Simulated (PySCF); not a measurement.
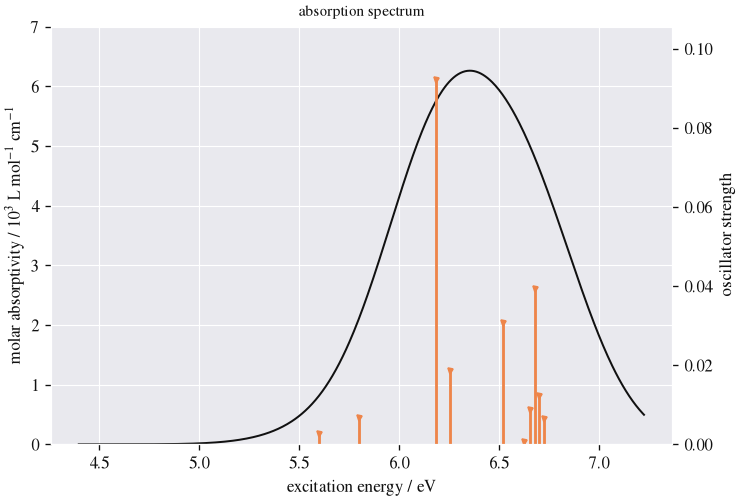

Computed absorption of C₆H₁₀ (2,3-hexadiene), SMILES CC=C=CCC. Vertical TDDFT excitations, PBE0/aug-cc-pVDZ with PySCF 2.14.0, at a PBE0-D3(BJ)/def2-SVP geometry (no frequency check), gas phase. Only the first 10 singlet excitations are included; each is broadened by a Gaussian of 1/e half-width 0.40 eV. Sticks give oscillator strengths (right axis).

**Which of the computed transitions is the brightest, and what character does the calculation give it?**

S3 at 6.18 eV (201 nm), f = 0.092, mainly HOMO−1 → LUMO (57 %).

**List the transitions behind the spectrum.**

| state | E (eV) | λ (nm) | f | main character |
| --- | --- | --- | --- | --- |
| S1 | 5.60 | 221 | 0.002 | HOMO → LUMO (47 %) |
| S2 | 5.80 | 214 | 0.007 | HOMO−1 → LUMO (30 %) |
| S3 | 6.18 | 201 | 0.092 | HOMO−1 → LUMO (57 %) |
| S4 | 6.26 | 198 | 0.019 | HOMO → LUMO (26 %) |
| S5 | 6.52 | 190 | 0.031 | HOMO → LUMO+1 (73 %) |
| S6 | 6.63 | 187 | 0.000 | HOMO−1 → LUMO+1 (52 %) |
| S7 | 6.66 | 186 | 0.009 | HOMO → LUMO+3 (49 %) |
| S8 | 6.68 | 186 | 0.039 | HOMO−1 → LUMO+2 (32 %) |
| S9 | 6.70 | 185 | 0.012 | HOMO−1 → LUMO+3 (72 %) |
| S10 | 6.73 | 184 | 0.006 | HOMO → LUMO+3 (26 %) |

Known limits of this run: one conformer of a flexible molecule; core orbitals are frozen in the response.

Timing: the TDDFT PBE0/aug-cc-pVDZ run behind this (16 atoms in its input) took 31 s of wall time on one thread (processor not recorded).
